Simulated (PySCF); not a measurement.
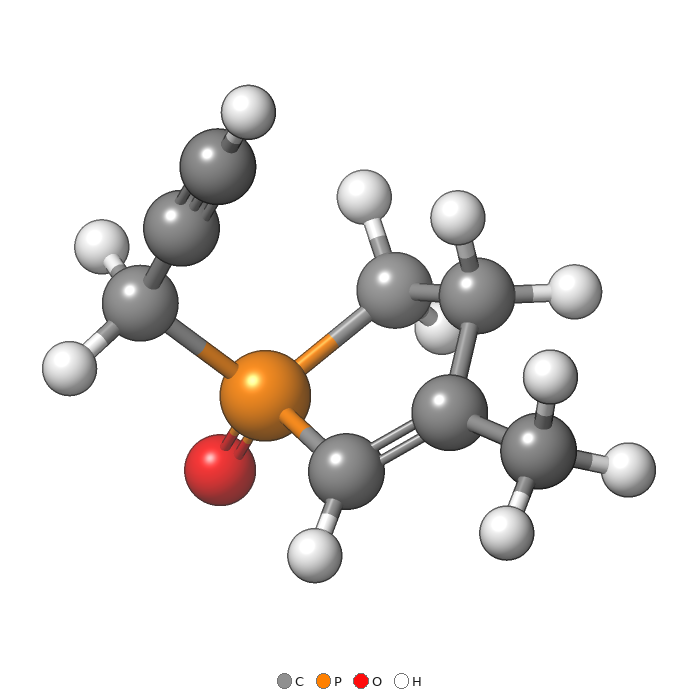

The geometry was computed by an optimisation with GFN2-xTB. No frequency run is at hand to confirm it as a minimum. Level of theory: PBE0/pcSseg-1, gas phase (PySCF 2.14.0).

What does the calculation give?

The species is C₈H₁₁OP (`C#CC[P@]1(=O)C=C(C)CC1`).
- dipole moment: 4.58 D
- HOMO energy (Kohn–Sham orbital): −7.33 eV
- LUMO energy (Kohn–Sham orbital): −0.38 eV
- HOMO–LUMO gap: 6.95 eV

The geometry is semi-empirical. Around P such bond lengths and angles can be off by a tenth of an ångström or more and by several degrees, and values that hang on the shape move with them.

Time and hardware: the PBE0/pcSseg-1 NMR shielding run behind this (21 atoms in its input) needed 48 s (wall time) on one thread of Arm Neoverse V2, with a peak memory of 1.1 GiB. The host was shared, so the time is rough.
